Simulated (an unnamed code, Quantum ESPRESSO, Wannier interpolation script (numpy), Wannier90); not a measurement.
## Berry curvature and Hall response of free-standing square Mo monolayer, spacing 3.069 A

Aim: the intrinsic anomalous Hall and Nernst conductivities of free-standing square Mo monolayer, spacing 3.069 A, and how far they are converged.

Main program and level: unnamed code; PBE, plane waves, spinors with spin–orbit coupling; Wannier interpolation.

## 1. Set-up

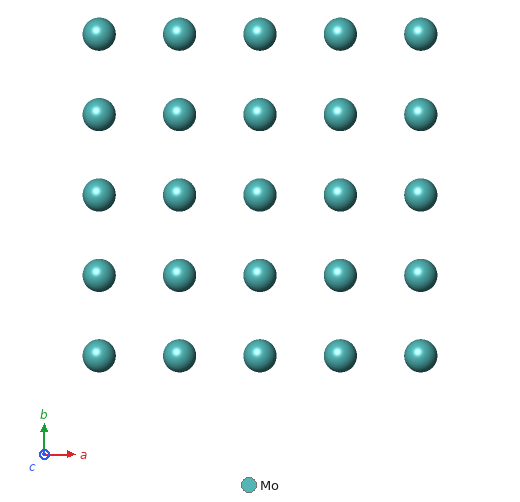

The starting structure, seen from above (molybdenum teal). 4×4×1 cells are drawn. Some periodic images of atoms are drawn too.

The cell holds 1 atom: 1 Mo. Cell: a = 3.069 Å, b = 3.069 Å, c = 14.000 Å, α = 90.0°, β = 90.0°, γ = 90.0°. model lattice. Vacuum lies along c.

 

## 2. Self-consistent run

Without spin–orbit coupling the anomalous Hall conductivity of a collinear magnet vanishes, so the run uses two-component states. It also sets the energy scale for the windows of the Wannier step. With the coupling on, the direction of the moments lowers the symmetry and decides which components may be finite. A path through the zone is solved too, as a test for the model.

Starting order: parallel moments, majority spin along (0.00, 0.00, 1.00).

Contents of input.yaml:

```yaml
crystal:
  lattice:
    - [3.069, 0.0, 0.0]
    - [0.0, 3.069, 0.0]
    - [0.0, 0.0, 14.0]
  atoms:
    - { symbol: Mo, position: [0.0, 0.0, 0.5], spin: 1.0, spin_axis: [0.0, 0.0, 1.0] }
kpoints:
  mp_grid: { grid: [7, 7, 1] }
  band_path:
    path: [[0.0, 0.0, 0.0], [0.0, 0.5, 0.0], [0.5, 0.5, 0.0], [0.0, 0.0, 0.0]]
    npoints: 15
scf:
  occupations: { method: fermi_dirac, width: 0.05 }
  n_extra_bands: 14
  max_iter: 120
hamiltonian:
  xc: pbe
  pseudopotentials: { kind: nc_fr }
magnetization:
  noncollinear: true
  spin_orbit: true
basis:
  ecutwfc: 870.0
output:
  write_bands: true
  eigenvalues: true
checkpoint:
  write: ck
```

Command:

```sh
dft run input.yaml --threads 2 --pin off --max-ram 6144MiB --backend cpu --events-out ev --progress --plain --runs-dir out
```

Numbers of over 12 decimals in the logs are rounded to 6 here.

Output:

```text
Warning: basis.ecutwfc = 870 eV is below the records' recommended 1088.45545 eV, and the density's cutoff is lower with it unless basis.ecutrho_ratio is high enough to keep the records' density cutoff: compare with a run at a higher cutoff
scf.n_extra_bands = 14 over 14 filled bands (N_el = 14.0): the run solves 28 bands
Engine: dft, aarch64-unknown-linux-gnu
Pseudopotentials: kind: nc_fr
Pseudopotential: Mo, nc_fr, valence charge 14, recommended cutoff 1088.45545 eV (normal), Mo.nc_fr.paw (PseudoDojo's, or run here from an input of PseudoDojo's: the run reads no file of this project's for it)
Functional definition: PBE
  parameter kappa = 0.804
  parameter beta = 0.066725
  exchange = pbe_x(kappa = kappa, mu = beta*pi^2/3)
  correlation = pbe_c(beta = beta)
Crystal: 1 atoms, lattice volume = 131.863 Å³
Basis set: ecut = 870 eV, 7771 PW (Γ)
Bands: 28, of which v1, the nominal top of the filled ones, is band 14 counted from 1 (13 counted from 0)
Symmetry: 8 space group operations + 8 with time reversal
Magnetic group: BNS 123.345 (UNI 1005), of the structure as read, at distance tolerance 5.1e-5 Å
k-points: 10 of 49 (time reversal used)
Projection manifold: j_resolved (fully-relativistic pseudo-atomic orbitals)
Non-local potential: Mo, projectors of the file, l = 0: 2, l = 1: 4, l = 2: 4
Initial density: superposition of atomic densities (neutral atoms: chi_scale 0, normalization atom)
Starting moments: Σ|m| = 1 μB on 1 of 1 site
Initial wavefunctions: pseudopotential atomic-orbital guess
Functional: x = pbe(κ = 0.804, μ = 0.219515), c = pbe(β = 0.066725)
SCF iter   1: F=—  HF=-1907.875765 eV  |F-HF|=—  |Δ(HF+E_count)|=         —  Δρ=3.14e-2  dr2=1.67e0  dr2_m=1.38e-1  ethr=3.10e-3  |M|=7.58e-1 ∫|m|=7.60e-1 μB  |m|>n=1.4e-1 m-floor=1.4e-1 τ_xc=0.0e0 mc-row=1.4e-1  β_m=0.30  ⟨swp⟩=8.7  Hψ=1819  notcnv=0  defer=13
preconditioner: auto → none  [metal: Δε(μ)=0.063 eV  Ē_g=5.213 eV  σ=0.050 eV  W_gap=0.30  n_scr=8 (ndim 8)  ℏωp=7.9 eV  f_vac=0.645  D(μ)=2.45/eV (n_scr^D=8)  sad-step TF]
SCF iter   2: F=—  HF=-1907.596881 eV  |F-HF|=—  |Δ(HF+E_count)|=   2.79e-1  Δρ=1.90e-2  dr2=6.25e-1  dr2_m=6.70e-2  ethr=3.10e-3  |M|=7.75e-1 ∫|m|=7.79e-1 μB  |m|>n=5.4e-2 m-floor=5.5e-2 τ_xc=7.2e-4 mc-row=5.5e-2 uncertified=64  β_m=0.30  ⟨swp⟩=2.9  Hψ=521  notcnv=0  defer=25
SCF iter   3: F=—  HF=-1907.454690 eV  |F-HF|=—  |Δ(HF+E_count)|=   1.42e-1  Δρ=1.07e-2  dr2=2.47e-2  dr2_m=3.44e-2  ethr=3.10e-3  |M|=8.61e-1 ∫|m|=8.62e-1 μB  |m|>n=3.8e-2 m-floor=3.9e-2 τ_xc=1.2e-3 mc-row=3.9e-2 uncertified=13796  β_m=0.30  ⟨swp⟩=2.9  Hψ=400  notcnv=0  defer=25
SCF iter   4: F=—  HF=-1907.472563 eV  |F-HF|=—  |Δ(HF+E_count)|=   1.79e-2  Δρ=8.92e-3  dr2=8.21e-3  dr2_m=2.41e-2  ethr=1.77e-4  |M|=9.37e-1 ∫|m|=9.38e-1 μB  |m|>n=4.4e-2 m-floor=7.8e-2 τ_xc=1.7e-3 mc-row=7.8e-2 uncertified=9594  β_m=1.00  ⟨swp⟩=3.0  Hψ=544  notcnv=0  defer=50
SCF iter   5: F=—  HF=-1907.528684 eV  |F-HF|=—  |Δ(HF+E_count)|=   5.61e-2  Δρ=9.00e-3  dr2=2.22e-3  dr2_m=2.50e-2  ethr=5.87e-5  |M|=1.18e0 ∫|m|=1.18e0 μB  |m|>n=0.0e0 m-floor=0.0e0 τ_xc=2.6e-3 mc-row=0.0e0 uncertified=6726  β_m=1.00  ⟨swp⟩=3.1  Hψ=516  notcnv=0  defer=50
SCF iter   6: F=—  HF=-1907.576489 eV  |F-HF|=—  |Δ(HF+E_count)|=   4.78e-2  Δρ=8.08e-3  dr2=1.56e-2  dr2_m=2.08e-2  ethr=1.58e-5  |M|=1.44e0 ∫|m|=1.44e0 μB  |m|>n=0.0e0 m-floor=0.0e0 τ_xc=4.8e-3 mc-row=0.0e0 uncertified=20364  β_m=1.00  ⟨swp⟩=3.2  Hψ=594  notcnv=0  defer=50
SCF iter   7: F=—  HF=-1907.599748 eV  |F-HF|=—  |Δ(HF+E_count)|=   2.33e-2  Δρ=7.36e-3  dr2=3.44e-2  dr2_m=1.33e-2  ethr=1.58e-5  |M|=1.64e0 ∫|m|=1.64e0 μB  |m|>n=0.0e0 m-floor=0.0e0 τ_xc=9.7e-3 mc-row=0.0e0 uncertified=32586  β_m=1.00  ⟨swp⟩=2.0  Hψ=494  notcnv=0  defer=50
SCF iter   8: F=—  HF=-1907.609001 eV  |F-HF|=—  |Δ(HF+E_count)|=   9.25e-3  Δρ=4.99e-3  dr2=9.81e-3  dr2_m=8.28e-3  ethr=1.58e-5  |M|=1.80e0 ∫|m|=1.80e0 μB  |m|>n=0.0e0 m-floor=0.0e0 τ_xc=1.5e-2 mc-row=0.0e0 uncertified=31238  β_m=1.00  ⟨swp⟩=2.0  Hψ=513  notcnv=0  defer=50
SCF iter   9: F=—  HF=-1907.619937 eV  |F-HF|=—  |Δ(HF+E_count)|=   1.09e-2  Δρ=8.01e-3  dr2=3.29e-2  dr2_m=4.45e-3  ethr=1.58e-5  |M|=1.89e0 ∫|m|=1.89e0 μB  |m|>n=0.0e0 m-floor=0.0e0 τ_xc=2.3e-2 mc-row=0.0e0 uncertified=37548  β_m=1.00  ⟨swp⟩=2.0  Hψ=487  notcnv=0  defer=50
SCF iter  10: F=—  HF=-1907.620397 eV  |F-HF|=—  |Δ(HF+E_count)|=   4.59e-4  Δρ=7.63e-3  dr2=2.49e-2  dr2_m=2.06e-3  ethr=1.58e-5  |M|=1.92e0 ∫|m|=1.92e0 μB  |m|>n=1.1e-3 m-floor=2.2e-3 τ_xc=2.6e-2 mc-row=2.2e-3 uncertified=38154  β_m=0.30  ⟨swp⟩=3.0  Hψ=395  notcnv=0  defer=50
Mixer restart at iter 10: flushing history
spin-set hold released at iteration 10 (site moments contracting): the magnetisation degrees of freedom join the quasi-Newton model from the next iteration; the mixer history was flushed
SCF iter  11: F=—  HF=-1907.619538 eV  |F-HF|=—  |Δ(HF+E_count)|=   8.58e-4  Δρ=5.26e-3  dr2=9.50e-3  dr2_m=1.10e-3  ethr=1.58e-5  |M|=1.92e0 ∫|m|=1.92e0 μB  |m|>n=1.7e-1 m-floor=1.7e-1 τ_xc=2.7e-2 mc-row=1.7e-1 uncertified=15610  β_m=0.51  ⟨swp⟩=2.9  Hψ=421  notcnv=0  defer=52
SCF iter  12: F=—  HF=-1907.621328 eV  |F-HF|=—  |Δ(HF+E_count)|=   1.79e-3  Δρ=1.68e-3  dr2=2.04e-3  dr2_m=3.76e-4  ethr=1.58e-5  |M|=1.93e0 ∫|m|=1.93e0 μB  |m|>n=9.4e-2 m-floor=9.4e-2 τ_xc=3.4e-2 mc-row=9.4e-2 uncertified=16738  β_m=0.50  ⟨swp⟩=2.2  Hψ=314  notcnv=0  defer=52
SCF iter  13: F=—  HF=-1907.621590 eV  |F-HF|=—  |Δ(HF+E_count)|=   2.62e-4  Δρ=4.87e-4  dr2=5.06e-5  dr2_m=1.19e-4  ethr=1.46e-5  |M|=1.93e0 ∫|m|=1.93e0 μB  |m|>n=0.0e0 m-floor=0.0e0 τ_xc=3.9e-2 mc-row=0.0e0 uncertified=768  β_m=0.67  ⟨swp⟩=2.5  Hψ=349  notcnv=0  defer=52
SCF iter  14: F=—  HF=-1907.621827 eV  |F-HF|=—  |Δ(HF+E_count)|=   2.36e-4  Δρ=2.74e-4  dr2=1.64e-5  dr2_m=4.20e-5  ethr=3.61e-7  |M|=1.93e0 ∫|m|=1.94e0 μB  |m|>n=8.2e-6 m-floor=8.2e-6 τ_xc=4.3e-2 mc-row=8.2e-6 uncertified=4750  β_m=0.84  ⟨swp⟩=2.6  Hψ=442  notcnv=0  defer=52
SCF iter  15: F=—  HF=-1907.621934 eV  |F-HF|=—  |Δ(HF+E_count)|=   1.08e-4  Δρ=3.30e-5  dr2=2.38e-7  dr2_m=8.77e-7  ethr=1.17e-7  |M|=1.93e0 ∫|m|=1.94e0 μB  |m|>n=0.0e0 m-floor=0.0e0 τ_xc=4.8e-2 mc-row=0.0e0 uncertified=582  β_m=0.92  ⟨swp⟩=3.5  Hψ=511  notcnv=0  defer=52
SCF iter  16: F=—  HF=-1907.621937 eV  |F-HF|=—  |Δ(HF+E_count)|=   2.57e-6  Δρ=2.02e-5  dr2=4.52e-8  dr2_m=3.05e-7  ethr=7.14e-10  |M|=1.93e0 ∫|m|=1.94e0 μB  |m|>n=0.0e0 m-floor=0.0e0 τ_xc=4.8e-2 mc-row=0.0e0 uncertified=396  β_m=0.96  ⟨swp⟩=14.0  Hψ=1804  notcnv=0
SCF iter  17: F=—  HF=-1907.621938 eV  |F-HF|=—  |Δ(HF+E_count)|=   9.45e-7  Δρ=1.03e-5  dr2=2.78e-8  dr2_m=6.24e-8  ethr=3.23e-10  |M|=1.93e0 ∫|m|=1.94e0 μB  |m|>n=0.0e0 m-floor=0.0e0 τ_xc=4.9e-2 mc-row=0.0e0 uncertified=472  β_m=0.98  ⟨swp⟩=6.1  Hψ=1128  notcnv=0
SCF iter  18: F=—  HF=-1907.621938 eV  |F-HF|=—  |Δ(HF+E_count)|=   1.52e-7  Δρ=3.73e-6  dr2=1.57e-9  dr2_m=8.88e-9  ethr=1.99e-10  |M|=1.93e0 ∫|m|=1.94e0 μB  |m|>n=0.0e0 m-floor=0.0e0 τ_xc=4.9e-2 mc-row=0.0e0 uncertified=412  β_m=0.99  ⟨swp⟩=5.7  Hψ=1011  notcnv=0
SCF iter  19: F=-1907.621938 eV  HF=-1907.621938 eV  |F-HF|=1.20e-9  |Δ(HF+E_count)|=   2.10e-8  Δρ=1.47e-6  dr2=2.99e-10  dr2_m=1.34e-9  ethr=1.12e-11  |M|=1.93e0 ∫|m|=1.94e0 μB  |m|>n=0.0e0 m-floor=0.0e0 τ_xc=4.9e-2 mc-row=0.0e0 uncertified=388  ⟨swp⟩=5.6  Hψ=900  notcnv=0
SCF 1 converged in 19 iterations: F = -1907.621938 eV  dr2 = 2.99e-10
NSCF: frozen V_eff on 46 k-points
SCF converged after 19 iterations
Magnetization: |M| = 1.9308 μB,  M = (-0.0000, +0.0000, +1.9308) μB
Absolute magnetization: 1.9395 μB (∫|m|)
  site 0: m = (-0.0000, -0.0000, +1.4971) μB, |m| = 1.4971 μB  (R = 1.27 Å)
Free energy (F): -1907.621938 eV
Harris-Foulkes:  -1907.621938 eV  (|F-HF|=1.20e-9)
Internal energy: -1907.600592 eV  (E = F + TS)
E sigma→0 (E₀):  -1907.611265 eV
Entropy (-TS):   -0.021346 eV (-21.346 meV/atom)
Fermi energy:    -1.361609 eV
--- Per-component energies (eV) ---
  E_band       = -357.223845
  E_kinetic    = 602.636078
  E_local      = -4830.900875  (includes V_loc(G=0)·N_el)
  E_nonlocal   = 230.962438
  E_hartree    = 1962.038016
  E_xc         = -275.493077
  E_vxc        = -283.997102  (∫ρ·V_xc dr)
  E_ewald      = 403.156828
  E_smearing   = -0.021346  (= −TS)
  E_closure    = 0.000000  (closes the sum)
  Σ components = -1907.621938   (vs F -1907.621938, Δ=0.00e0)
--- Band table (eV; the first three rows and the last of 10) ---
  k-point 0: bands = [... 10 lower, -3.5697, -2.8880, -2.7985, -0.9001, -0.8247, -0.7342, -0.4508, 0.2531, ... 10 higher]
  k-point 1: bands = [... 10 lower, -3.2853, -2.6697, -2.6077, -1.6432, -0.7559, -0.7167, -0.5484, -0.0269, ... 10 higher]
  k-point 2: bands = [... 10 lower, -2.5074, -2.4180, -2.1303, -1.6182, -1.3993, -0.6601, -0.6116, -0.3052, ... 10 higher]
  k-point 9: bands = [... 10 lower, -2.4908, -2.3811, -1.6741, -1.2611, -1.1836, 0.6311, 0.6463, 1.4278, ... 10 higher]
```

The job ended after 1.8 min (2 threads of Arm Neoverse N1, shared host; peak memory 0.79 GiB; 3.6 min of CPU time).

Numbers from this step:

- Fermi energy: -1.362 eV
- magnetization: 1.931 μB

Spin moment about the atom, smooth weight 0.5 Å wide by atom:

```tsv
atom	x (μB)	y (μB)	z (μB)	size
Mo1	0.00	0.00	1.19	1.19
```

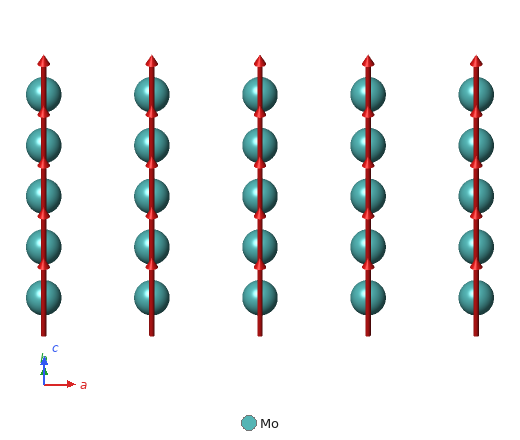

Spin moment about the atom, smooth weight 0.5 Å wide as arrows, the longest 1.19 μB. 4×4×1 cells are drawn. Some periodic images of atoms are drawn too.

The run ends ferromagnetic, in the typed pattern.

The cutoff lies under the one recommended for these potentials, to save time; total energies need not be converged at it.

## 3. The Wannier set

The dense sums are done on a tight-binding model made from this coarse mesh. The frozen window covers the Fermi energy, where the model has to be best; the outer window reaches high to give the trial orbitals states to project on.

Trial orbitals: Mo 5s, Mo 5p and Mo 4d (18 spinor functions). The windows are counted from the Fermi energy of the run before: outer to 38.0 eV above it, frozen to 3.0 eV.

input.yaml, the sections that differ from step 2:

```yaml
kpoints:
  mp_grid: { grid: [7, 7, 1] }
checkpoint:
  read: ck
  post_process_only: true
output:
  wannier:
    kmesh: [5, 5, 1]
    projections:
      - { species: Mo, l: s, shell: 5 }
      - { species: Mo, l: p, shell: 5 }
      - { species: Mo, l: d, shell: 4 }
    seedname: w
    disentanglement:
      window: [-5.17, 36.64]
      frozen_window: [-5.17, 1.64]
      conv_tol: 1.0e-07
      mix: 0.5
    minimise: true
    conv_tol: 1.0e-05
    max_iter: 1500
    write_tb: true
    ahc: { kmesh: [15, 15, 1], sigma_tolerance_s_per_cm: 10.0 }
# crystal, scf, hamiltonian, magnetization, basis: as in step 2
```

Output:

```text
[...]
Mo: the file doesn't list 5p, so it is added from the neutral free atom
[...]
Crystal: 1 atoms, lattice volume = 131.863 Å³
Basis set: ecut = 870 eV, 7771 PW (Γ)
Bands: 28, of which v1, the nominal top of the filled ones, is band 14 counted from 1 (13 counted from 0)
Symmetry: 8 space group operations + 8 with time reversal
[...]
k-points: 10 of 49 (time reversal used)
Projection manifold: j_resolved (fully-relativistic pseudo-atomic orbitals)
[...]
Stability of the state it starts from, as read at its close in the noncollinear treatment: not read negative (Ritz values of 1 − χ₀K, real part plus size of imaginary part, from 0.31 to 0.46, by its mixing steps under the symmetry group of the SCF that read it)
Starting moments: Σ|m| = 1 μB on 1 of 1 site; this step starts from the density that it was given
[...]
NSCF: frozen V_eff on 10 k-points
SCF 1: post-processed at a frozen density
[...]
WARN: eigensolver did not converge (k=6): 1 band(s) unlocked after 2 eigensolves, warm-restarted (20 sweeps on the last) at ethr=1.28e-12 eV (storage-precision floor; scheduled 1.00e-12 eV) (lowest unlocked band 27, counted from 0; max residual 3.97e-4 eV among the unlocked bands, 3.97e-4 eV over every band; other slots of this pass that fall short are told together in one closing line; warning suppressed until the next SCF loop or pass starts)
WARN: eigensolver did not converge in 2 slots of this pass, the one above among them; of largest residual over every band (k=6): 1 band(s) unlocked (lowest unlocked band 27, counted from 0; max residual 3.97e-4 eV among the unlocked bands, 3.97e-4 eV over every band); of lowest unlocked band (k=6): band 27
the Wannier pass solved 9 of the 25 points of its mesh, and has the states at the others by symmetry: states obtained by the crystal's operations at points that were solved too leave a residual of 2.10e-13 eV (read by the count's bands and the next), within 1.11e-5 eV
[...]
post-processed at a frozen density (a non-self-consistent diagonalisation pass)
Frozen density: held to its close (this run's Kohn–Sham map moves it by 1.002 times the closing residual that it is held to, a close tighter than 2.5e-8 e/Å³ being held as that figure; up to 4 times is held)
Magnetization: |M| = 1.9308 μB,  M = (-0.0000, +0.0000, +1.9308) μB
Absolute magnetization: 1.9395 μB (∫|m|)
  site 0: m = (+0.0000, -0.0000, +1.4971) μB, |m| = 1.4971 μB  (R = 1.27 Å)
Free energy (F): -1907.621938 eV
[...]
Internal energy: -1907.600592 eV  (E = F + TS)
E sigma→0 (E₀):  -1907.611265 eV
Entropy (-TS):   -0.021346 eV (-21.346 meV/atom)
Fermi energy:    -1.361609 eV
[...]
--- Band table (eV; the first three rows and the last of 10) ---
  k-point 0: bands = [... 10 lower, -3.5697, -2.8880, -2.7985, -0.9001, -0.8247, -0.7342, -0.4508, 0.2531, ... 10 higher]
  k-point 1: bands = [... 10 lower, -3.2853, -2.6697, -2.6077, -1.6432, -0.7559, -0.7167, -0.5484, -0.0269, ... 10 higher]
  k-point 2: bands = [... 10 lower, -2.5074, -2.4180, -2.1303, -1.6182, -1.3993, -0.6601, -0.6116, -0.3052, ... 10 higher]
  k-point 9: bands = [... 10 lower, -2.4908, -2.3811, -1.6741, -1.2611, -1.1836, 0.6311, 0.6463, 1.4278, ... 10 higher]
Wannier search: line search 1 of at most 1500: gauge-dependent spread (as the search counts it) 13.3203081 Å², largest recent change 3.0e0 Å² and fall left 7.6e-2 Å² against conv_tol 1.0e-5 Å², 0 stops escaped
WARN: <dir> by an estimate from the overlaps, the levels of the selected subspace lie 0.021 eV from the frozen bands on average, midway between mesh points. Up to 0.02 eV counts as a good interpolation. More projections, another frozen window or a finer output.wannier.kmesh can bring them closer
```

Wall time 13 min (2 threads); peak memory 2.1 GiB.

Read from the output:

| Quantity | Value |
| --- | --- |
| gauge-invariant spread | 19.76 Å² |
| total spread | 24.85 Å² |
| line searches of the spread | 54 |
| subspace iterations | 119 |
| mean miss of frozen states between mesh points | 0.02101 eV |

w.ahc.toml

```text
mesh = [15, 15, 1]
sigma_tolerance_s_per_cm = 10.0
# the errors of sigma are of its sum over the zone: they say nothing of the Wannier model that is summed
dis_n_iter = 119
dis_converged = true
minimise_n_iter = 54
minimise_converged = true
minimise_end = "settled"
b_vectors_match_mmn = true
fermi_source = "both-meshes"

[[fermi]]
fermi_ev = -1.3834
sigma_source = "wannier-interpolation"
sigma_s_per_cm = [0.0001, -0.0004, 60.9451]

[fermi.scan]
fermi_ev = -1.3834
bz_sum = "stratified"
sigma_s_per_cm = [0.0001, -0.0004, 60.9451]
sigma_error_s_per_cm = [0.0002, 0.0007, 5.9271]
stratified_sigma_s_per_cm = [0.0001, -0.0004, 60.9451]
stratified_standard_error_s_per_cm = [0.0002, 0.0007, 5.9271]
near_crossing_error_s_per_cm = 9.8238
filled_states_min_max = [5, 8]
cells_refined = 5

[fermi.scan.terms_ang2]
omega_bar = [0.0000, 0.0000, 0.0049]
d_a = [-0.0000, 0.0000, 0.0131]
d_d = [0.0000, 0.0000, -0.3482]
```

The run warns that some states missed the solver's threshold; the test on the path below shows whether that reached the model.

[end of part 1 of 2]

[Logs and program files are shortened in this print: banners, set-up blocks, solver, clock and traceback lines can be left out without a mark of their own.]

[Logs are printed without paths, hosts, clocks, repeated set-up lines and the standing remarks that a program may print on its own settings, such as how far it seeks lower states.]

[Hosts, paths, dates, database ids (printed as entryN), source tags and the programs' standing remarks are cut or masked in the printed files.]

[Where a cell is said to come from a database of computed structures, the database is the Materials Project.]

[Lattice constants of own cells that a recipe calls measured were typed without a cited source.]

[This study's Quantum ESPRESSO runs used version 7.5.]
